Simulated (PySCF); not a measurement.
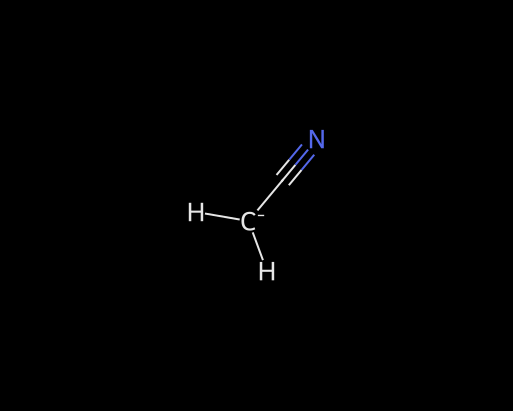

The species has charge −1 and is a spin singlet. Computed geometry: PBE0-D3(BJ)/def2-SVP optimisation. No frequency run is at hand to confirm it as a minimum. Properties computed with ωB97X-D/def2-SVPD in methanol (IEF-PCM) (PySCF 2.14.0).

Estimate the mean static polarisability.

57.6 bohr³.

Give the HOMO energy (Kohn–Sham orbital) at this level.

−6.23 eV.

Timing: the TDDFT wB97X-D/def2-SVPD run behind this (5 atoms in its input) took 7.5 s (wall time) on one thread (processor not recorded).
